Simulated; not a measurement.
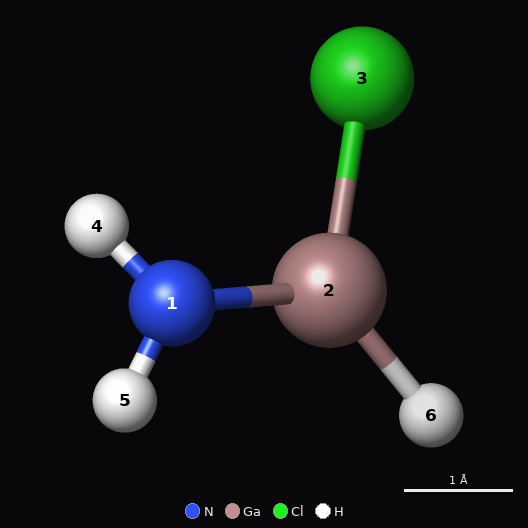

(Drawn from a calculation with the program.)

Atoms carry their numbers in the input. Geometry: relaxed with PBE0-D4/def2-TZVP with one coordinate held away from its value at the minimum.

Q: Describe the coordination of atom 2.

A: Ga2 has 3 neighbours (N1 at 1.98, Cl3 at 2.14, H6 at 1.55 Å); the arrangement is trigonal planar.

Q: Describe the coordination of atom 1.

A: N1 has 3 neighbours (Ga2 at 1.98, H4 at 1.01, H5 at 1.01 Å); the arrangement is trigonal pyramidal.

Timing: the run behind this (6 atoms in its input) took 31 s (wall time) on 2 threads (processor not recorded). The program was a development build.
